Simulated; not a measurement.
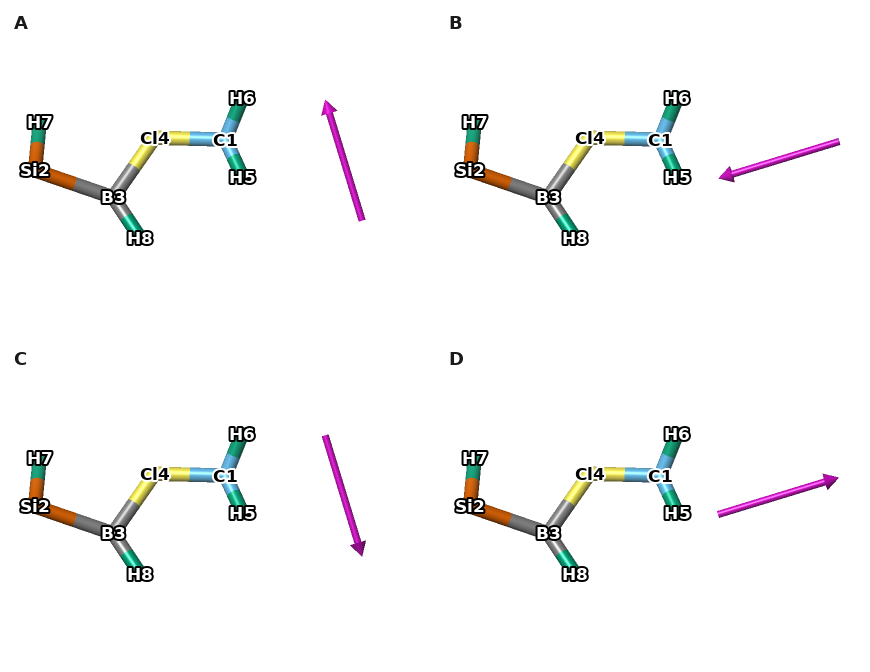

The same molecule four times, each with an arrow. Computed geometry: PBE0-D4/def2-TZVP optimisation. No frequency run is at hand to confirm it as a minimum. Properties computed with RKS PBE0-D4/def2-TZVP.

### Which arrow points along the dipole moment, from the negative to the positive end?

D. The dipole moment is 1.65 D; it points from the side of Si2 to the side of H6 (the outermost atoms at the two ends).

A run of the PBE0-D4/def2-TZVP calculation behind this (8 atoms in its input) needed 58 s of wall time on 2 threads of Arm Neoverse V2. The host was shared with other jobs. The program was a development build.
